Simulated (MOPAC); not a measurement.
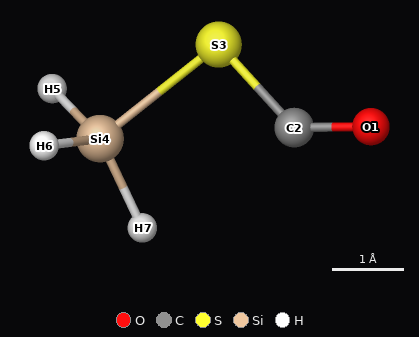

Fig. 1: The input geometry (ball-and-stick view, seen at a tilt; atoms are numbered from 1 in the order of the input). Bond lengths as drawn: C–O 1.18 Å, C–S 1.69 Å, H–Si 1.45 to 1.46 Å and S–Si 2.20 Å.

**Property calculation, with input and output: CH3OSSi**

System: CH3OSSi, multiplicity 2, SMILES O=[C]S[SiH3].
Method: PM6-D3H4X, unrestricted, dispersion D3H4X (MOPAC 23.2.5).

The geometry comes from this level: GFN2-xTB.

### Input file (ch3ossi.mop)
```
PM6-D3H4X 1SCF PI MULLIK PRTINT BONDS AUX(PRECISION=9) THREADS=1
job CH3OSSi

O   0.91642 1 -2.82232 1  0.43540 1
C   0.55017 1 -1.71582 1  0.24093 1
S   1.29391 1 -0.27731 1 -0.25289 1
Si -0.46980 1  1.03143 1 -0.12242 1
H  -0.18222 1  2.05934 1 -1.10910 1
H  -0.49677 1  1.53774 1  1.24302 1
H  -1.61171 1  0.18694 1 -0.43495 1
```

### File mol.xyz
```
7
job CH3OSSi
O      0.916420    -2.822320     0.435400
C      0.550170    -1.715820     0.240930
S      1.293910    -0.277310    -0.252890
Si    -0.469800     1.031430    -0.122420
H     -0.182220     2.059340    -1.109100
H     -0.496770     1.537740     1.243020
H     -1.611710     0.186940    -0.434950
```

Hardware: 1 thread of Arm Neoverse N1, 54 GiB of memory available, shared host.

Run as:
```bash
obabel mol.xyz -omop -xk "PM6-D3H4X 1SCF PI MULLIK PRTINT BONDS AUX(PRECISION=9) THREADS=1" -O ch3ossi.mop
mopac ch3ossi.mop
```

### Output
```
MOPAC v23.2.5
PM6-D3H4X CALCULATION RESULTS

 *  PM6-D3H4   - CORRECT DISPERSION AND HYDROGEN BOND TERMS USING THE D3H4 METHOD
 *  1SCF       - DO 1 SCF AND THEN STOP
 *  THREADS=1  - MULTI-THREADING NOT USED
 *  PRTINT     - INTERATOMIC DISTANCES TO BE PRINTED
 *  AUX        - OUTPUT AUXILIARY INFORMATION
 *  BONDS      - FINAL BOND-ORDER MATRIX TO BE PRINTED
 *  MULLIK     - THE MULLIKEN ANALYSIS TO BE PERFORMED
 *  PI         - BONDS MATRIX, SPLIT INTO SIGMA-PI-DELL COMPONENTS, TO BE PRINTED
PM6-D3H4X 1SCF PI MULLIK PRTINT BONDS AUX(PRECISION=9) THREADS=1
 job CH3OSSi

   ATOM   CHEMICAL          X               Y               Z
  NUMBER   SYMBOL      (ANGSTROMS)     (ANGSTROMS)     (ANGSTROMS)

     1       O          0.91642000  *  -2.82232000  *   0.43540000  *
     2       C          0.55017000  *  -1.71582000  *   0.24093000  *
     3       S          1.29391000  *  -0.27731000  *  -0.25289000  *
     4      Si         -0.46980000  *   1.03143000  *  -0.12242000  *
     5       H         -0.18222000  *   2.05934000  *  -1.10910000  *
     6       H         -0.49677000  *   1.53774000  *   1.24302000  *
     7       H         -1.61171000  *   0.18694000  *  -0.43495000  *

          CARTESIAN COORDINATES

    NO.       ATOM           X           Y           Z

     1         O          0.9164     -2.8223      0.4354
     2         C          0.5502     -1.7158      0.2409
     3         S          1.2939     -0.2773     -0.2529
     4        Si         -0.4698      1.0314     -0.1224
     5         H         -0.1822      2.0593     -1.1091
     6         H         -0.4968      1.5377      1.2430
     7         H         -1.6117      0.1869     -0.4350

           Empirical Formula: C H3 O S Si  =     7 atoms

      MOLECULAR POINT GROUP   :   C1

          UHF CALCULATION, NO. OF ALPHA ELECTRONS =   12
                           NO. OF BETA  ELECTRONS =   11

            INTERATOMIC DISTANCES

                  O  1       C  2       S  3      Si  4       H  5       H  6
 ------------------------------------------------------------------------------
     O    1   0.000000
     C    2   1.181651   0.000000
     S    3   2.663328   1.693020   0.000000
    Si    4   4.133299   2.952921   2.200113   0.000000
     H    5   5.236706   4.075636   2.893439   1.453561   0.000000
     H    6   4.653975   3.561730   2.956127   1.456538   2.429707   0.000000
     H    7   4.025493   2.958215   2.948101   1.454234   2.450266   2.425559

                  H  7
 ------------------
     H    7   0.000000

 -------------------------------------------------------------------------------
 PM6-D3H4X 1SCF PI MULLIK PRTINT BONDS AUX(PRECISION=9) THREADS=1
 job CH3OSSi

     1SCF WAS SPECIFIED, SO BFGS WAS NOT USED
     SCF FIELD WAS ACHIEVED

                              PM6-D3H4X CALCULATION

          FINAL HEAT OF FORMATION =        -20.04293 KCAL/MOL =     -83.85963 KJ/MOL

          COSMO AREA              =        124.96 SQUARE ANGSTROMS
          COSMO VOLUME            =        115.14 CUBIC ANGSTROMS

          IONIZATION POTENTIAL    =          8.709074 EV
          ALPHA SOMO LUMO (EV)    =         -8.709 -0.813
          BETA  SOMO LUMO (EV)    =         -9.711 -0.908
          NO. OF ALPHA ELECTRONS  =         12
          NO. OF BETA  ELECTRONS  =         11
          MOLECULAR WEIGHT        =         91.1796         POINT GROUP:  C1

          MOLECULAR DIMENSIONS (Angstroms)

            Atom       Atom       Distance
            H     5    O     1     5.23671
            S     3    H     7     2.73678
            H     6    O     1     2.09193

          SCF CALCULATIONS        =          1

          WALL-CLOCK TIME         =      0.027 SECONDS
          COMPUTATION TIME        =      0.026 SECONDS

   ATOM   CHEMICAL          X               Y               Z
  NUMBER   SYMBOL      (ANGSTROMS)     (ANGSTROMS)     (ANGSTROMS)

     1       O          0.91642000  *  -2.82232000  *   0.43540000  *
     2       C          0.55017000  *  -1.71582000  *   0.24093000  *
     3       S          1.29391000  *  -0.27731000  *  -0.25289000  *
     4      Si         -0.46980000  *   1.03143000  *  -0.12242000  *
     5       H         -0.18222000  *   2.05934000  *  -1.10910000  *
     6       H         -0.49677000  *   1.53774000  *   1.24302000  *
     7       H         -1.61171000  *   0.18694000  *  -0.43495000  *

                             CARTESIAN COORDINATES

   1    O        0.916420000    -2.822320000     0.435400000
   2    C        0.550170000    -1.715820000     0.240930000
   3    S        1.293910000    -0.277310000    -0.252890000
   4   Si       -0.469800000     1.031430000    -0.122420000
   5    H       -0.182220000     2.059340000    -1.109100000
   6    H       -0.496770000     1.537740000     1.243020000
   7    H       -1.611710000     0.186940000    -0.434950000

            INTERATOMIC DISTANCES

                  O  1       C  2       S  3      Si  4       H  5       H  6
 ------------------------------------------------------------------------------
     O    1   0.000000
     C    2   1.181651   0.000000
     S    3   2.663328   1.693020   0.000000
    Si    4   4.133299   2.952921   2.200113   0.000000
     H    5   5.236706   4.075636   2.893439   1.453561   0.000000
     H    6   4.653975   3.561730   2.956127   1.456538   2.429707   0.000000
     H    7   4.025493   2.958215   2.948101   1.454234   2.450266   2.425559

                  H  7
 ------------------
     H    7   0.000000

           Empirical Formula: C H3 O S Si  =     7 atoms

      MOLECULAR POINT GROUP   :   C1

          ALPHA EIGENVALUES
 -33.42640 -31.30554 -20.76004 -18.96473 -15.93503 -15.56045 -14.49201 -12.46003
 -12.20134 -10.94802  -9.86140  -8.70907  -0.81311  -0.21397   0.10670   0.33491
   0.45673   0.53397   0.80598   0.88314   1.85223   2.13106   2.17351   2.22404
   2.91994   3.50284   4.09414   4.12316   4.39329

           BETA EIGENVALUES
 -32.68839 -30.12690 -19.90073 -18.59804 -15.20245 -14.97486 -13.66202 -12.44769
 -12.07611 -10.48624  -9.71141  -0.90782  -0.48630   0.16030   0.31335   0.51254
   0.58805   0.66792   0.92248   1.29435   2.18477   2.23975   2.26564   2.33440
   3.08668   3.54183   4.09398   4.12127   4.85958

              NET ATOMIC CHARGES AND DIPOLE CONTRIBUTIONS

  ATOM NO.   TYPE          CHARGE      No. of ELECS.   s-Pop       p-Pop       d-Pop
    1          O          -0.287958        6.2880     1.84077     4.44718
    2          C           0.333064        3.6669     1.36809     2.29885
    3          S          -0.430842        6.4308     1.91547     4.38377     0.13160
    4         Si           0.423162        3.5768     1.20367     1.81552     0.55765
    5          H          -0.010123        1.0101     1.01012
    6          H          -0.013665        1.0137     1.01366
    7          H          -0.013637        1.0136     1.01364
 DIPOLE           X         Y         Z       TOTAL
 POINT-CHG.    -3.873     3.616     0.059     5.299
 HYBRID         1.628    -1.009    -0.133     1.920
 SUM           -2.245     2.607    -0.075     3.441

          ATOMIC ORBITAL ELECTRON POPULATIONS

     Atom    s        px        py        pz      x^2-y^2     xz        z^2       yz        xy
    1  O   1.84077   1.56773   1.36581   1.51364
    2  C   1.36809   0.84118   0.84052   0.61715
    3  S   1.91547   1.41673   1.22153   1.74551   0.01348   0.01271   0.01219   0.01218   0.08105
    4 Si   1.20367   0.50283   0.59567   0.71701   0.05615   0.03759   0.14195   0.17855   0.14341
    5  H   1.01012
    6  H   1.01366
    7  H   1.01364

          SIGMA-PI BOND-ORDER MATRIX

                 S-SIGMA    P-SIGMA      P-PI     S-SIGMA    P-SIGMA      P-PI
                  O  1       O  1       O  1       C  2       C  2       C  2
------------------------------------------------------------------------------
 S-SIGMA  O  1   0.198431
 P-SIGMA  O  1   0.000000   0.778257
   P-PI   O  1   0.000000   0.000000   1.187356
 S-SIGMA  C  2   0.030085   0.284204   0.000001   0.539184
 P-SIGMA  C  2   0.162349   0.468065   0.000496   0.000000   1.037836
   P-PI   C  2   0.000012   0.000182   1.101727   0.000000   0.000000   1.321463
 S-SIGMA  S  3   0.000278   0.001947   0.007310   0.003237   0.037043   0.006453
 P-SIGMA  S  3   0.003007   0.022134   0.007612   0.214129   0.361794   0.003419
   P-PI   S  3   0.002322   0.000043   0.059039   0.000136   0.002620   0.196920
 D-SIGMA  S  3   0.000000   0.000000   0.000000   0.000000   0.000000   0.000000
   D-PI   S  3   0.000000   0.000000   0.000000   0.000000   0.000000   0.000000
  D-DELL  S  3   0.000000   0.000000   0.000000   0.000000   0.000000   0.000000
 S-SIGMA Si  4   0.000055   0.000370   0.001497   0.000021   0.000304   0.000586
 P-SIGMA Si  4   0.000315   0.000461   0.004493   0.005589   0.004406   0.007466
   P-PI  Si  4   0.000001   0.000627   0.003806   0.000060   0.000107   0.002975
 D-SIGMA Si  4   0.000000   0.000000   0.000000   0.000000   0.000000   0.000000
   D-PI  Si  4   0.000000   0.000000   0.000000   0.000000   0.000000   0.000000
  D-DELL Si  4   0.000000   0.000000   0.000000   0.000000   0.000000   0.000000
 S-SIGMA  H  5   0.000004   0.000205   0.000933   0.001234   0.000485   0.001114
 S-SIGMA  H  6   0.000001   0.000001   0.000433   0.000009   0.000111   0.000505
 S-SIGMA  H  7   0.000003   0.000018   0.000007   0.000479   0.000057   0.000104

                 S-SIGMA    P-SIGMA      P-PI     D-SIGMA      D-PI      D-DELL
                  S  3       S  3       S  3       S  3       S  3       S  3
------------------------------------------------------------------------------
 S-SIGMA  S  3   0.120275
 P-SIGMA  S  3   0.000000   1.144862
   P-PI   S  3   0.000000   0.000000   0.310839
 D-SIGMA  S  3   0.000000   0.000000   0.000000   0.000000
   D-PI   S  3   0.000000   0.000000   0.000000   0.000000   0.000000
  D-DELL  S  3   0.000000   0.000000   0.000000   0.000000   0.000000   0.000000
 S-SIGMA Si  4   0.006000   0.119444   0.000008   0.000000   0.000000   0.000000
 P-SIGMA Si  4   0.057153   0.383483   0.000103   0.000000   0.000000   0.000000
   P-PI  Si  4   0.000350   0.000590   0.046957   0.000000   0.000000   0.000000
 D-SIGMA Si  4   0.000000   0.000000   0.000000   0.000000   0.000000   0.000000
   D-PI  Si  4   0.000000   0.000000   0.000000   0.000000   0.000000   0.000000
  D-DELL Si  4   0.000000   0.000000   0.000000   0.000000   0.000000   0.000000
 S-SIGMA  H  5   0.000440   0.005837   0.001751   0.000000   0.000000   0.000000
 S-SIGMA  H  6   0.000059   0.011813   0.000015   0.000000   0.000000   0.000000
 S-SIGMA  H  7   0.000004   0.011601   0.000926   0.000000   0.000000   0.000000

                 S-SIGMA    P-SIGMA      P-PI     D-SIGMA      D-PI      D-DELL
                 Si  4      Si  4      Si  4      Si  4      Si  4      Si  4
------------------------------------------------------------------------------
 S-SIGMA Si  4   0.939098
 P-SIGMA Si  4   0.000000   2.093163
   P-PI  Si  4   0.000000   0.000000   0.056788
 D-SIGMA Si  4   0.000000   0.000000   0.000000   0.000000
   D-PI  Si  4   0.000000   0.000000   0.000000   0.000000   0.000000
  D-DELL Si  4   0.000000   0.000000   0.000000   0.000000   0.000000   0.000000
 S-SIGMA  H  5   0.270906   0.546689   0.000354   0.000000   0.000000   0.000000
 S-SIGMA  H  6   0.269475   0.538979   0.000549   0.000000   0.000000   0.000000
 S-SIGMA  H  7   0.270433   0.544026   0.000413   0.000000   0.000000   0.000000

                 S-SIGMA    S-SIGMA    S-SIGMA
                  H  5       H  6       H  7
------------------------------------------
 S-SIGMA  H  5   0.848933
 S-SIGMA  H  6   0.009863   0.841419
 S-SIGMA  H  7   0.009117   0.009604   0.846792

                    (SZ)    =    0.500000
                    (S**2)  =    0.772272

          ATOMIC ORBITAL SPIN POPULATIONS

    Atom   Total    s     px     py     pz   x^2-y^2  xz     z^2    yz     xy
         Atomic
    1  O  0.2360  0.005  0.204  0.011  0.016
    2  C  0.3926  0.177  0.224 -0.001 -0.008
    3  S  0.3828 -0.001  0.170  0.142  0.032  0.002  0.000 -0.003 -0.000  0.040
    4 Si -0.0103 -0.001 -0.008 -0.005 -0.000  0.000 -0.000 -0.000 -0.001  0.005
    5  H -0.0019 -0.002
    6  H -0.0001 -0.000
    7  H  0.0010  0.001

          BONDING CONTRIBUTION OF EACH ALPHA M.O.

  0.6081  0.2977  0.2790  0.7456  0.5087  0.7364  0.4180  0.9914  0.9892  0.6614
  0.3256  0.3337 -0.3678 -0.3918 -0.6278 -0.2219 -0.1654 -0.1871 -0.2452 -0.1515
 -0.2622 -0.0898 -0.0522 -0.0695 -0.5702 -0.8031 -0.8829 -0.8827 -0.9237

          BONDING CONTRIBUTION OF EACH BETA  M.O.

  0.6598  0.3640  0.5826  0.6516  0.7557  0.8535  0.7572  0.9970  0.9817  0.6911
  0.3191 -0.5037 -0.5883 -0.2811 -0.3862 -0.2846 -0.2414 -0.3786 -0.2375 -0.1702
 -0.0974 -0.0223 -0.1913 -0.1286 -0.6597 -0.7618 -0.8825 -0.8827 -0.9157

            (VALENCIES)   BOND ORDERS

     1  O     (2.365)     2  C 2.047     3  S 0.117     4 Si 0.018

     2  C     (3.447)     1  O 2.047     3  S 0.912     4 Si 0.035

     3  S     (2.331)     2  C 0.912     4 Si 0.863     1  O 0.117     7  H 0.013     6  H 0.012

     4 Si     (3.827)     5  H 0.967     7  H 0.967     6  H 0.967     3  S 0.863     2  C 0.035     1  O 0.018

     5  H     (1.000)     4 Si 0.967

     6  H     (1.000)     4 Si 0.967     3  S 0.012

     7  H     (1.000)     4 Si 0.967     3  S 0.013

           MULLIKEN POPULATION ANALYSIS

        MULLIKEN POPULATIONS AND CHARGES

      NO.  ATOM   POPULATION      CHARGE
        1    O     6.324122     -0.324122
        2    C     3.603639      0.396361
        3    S     6.645930     -0.645930
        4   Si     3.354888      0.645112
        5    H     1.021076     -0.021076
        6    H     1.024810     -0.024810
        7    H     1.025534     -0.025534

 *                    *
 * JOB ENDED NORMALLY *
 *                    *

 TOTAL JOB TIME:             0.04 SECONDS

 == MOPAC DONE ==
```

### Results in brief

```tsv
quantity	value
outcome	converged
heat of formation	−20.04 kcal/mol
basis functions	29
⟨S²⟩	0.772
dipole moment	3.44 D
peak memory	0.12 GiB
```

### Notes

MOPAC's energies along a path are heats of formation.
